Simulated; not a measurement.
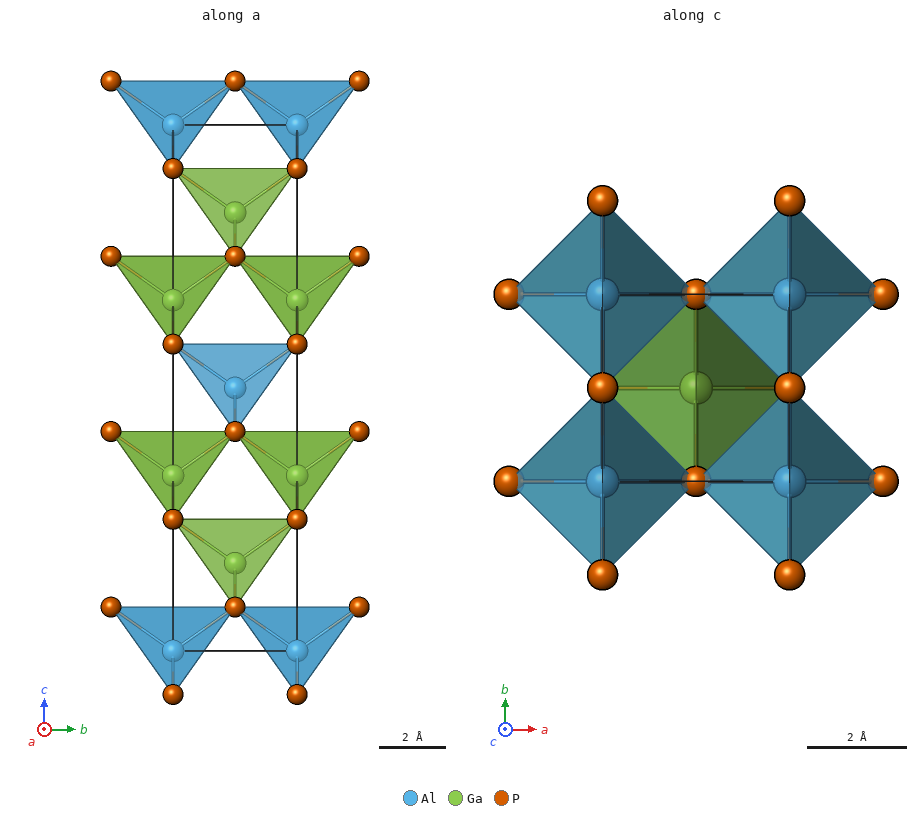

Shown here is a polyhedral view of the crystal, taken along the a axis and along the c axis. Lines trace the edges of the conventional unit cell. A few atoms beyond the faces are included.

AlGa2P3, space group I-4m2 (No. 119), a = 3.82 Å, b = 3.82 Å, c = 16.17 Å, α = 90.00°, β = 90.00°, γ = 90.00°.

The numbers come from an electronic-structure code, DFT PBE, scalar-relativistic, plane waves, PAW, using plane waves to 420 eV, k-points about 0.23 Å⁻¹ apart, Gaussian smearing of 0.02 eV, no spin polarisation.

Question: What does the calculation say: metal or gapped?

Answer: A semiconductor at this level, with a gap of 1.55 eV on the k-mesh (the true edges may lie between mesh points, so the gap can be somewhat smaller).

Origin of the cell: a structure type filled with these elements by a generator (whether the compound takes this form wasn't checked). The cell was then strained or its atoms displaced on purpose. It was relaxed at fixed volume with the program, DFT PBE, scalar-relativistic, plane waves, PAW.

At this level of theory the cell isn't at rest (compressed, at 6 GPa), so its distances can differ from those at equilibrium, the more so the softer the solid.

Timing: the PBE fixed-volume relaxation behind this (6 atoms in its input) took 41 s (wall time) on one thread of AMD EPYC 9R45 (Zen 5), with a peak memory of 0.58 GiB. Command: `dft run input.yaml --threads 1 --pin off --max-ram 2560MiB --backend cpu --events-out ev --progress --plain --runs-dir out`. The host was shared, so the time is rough. The program was a development build.
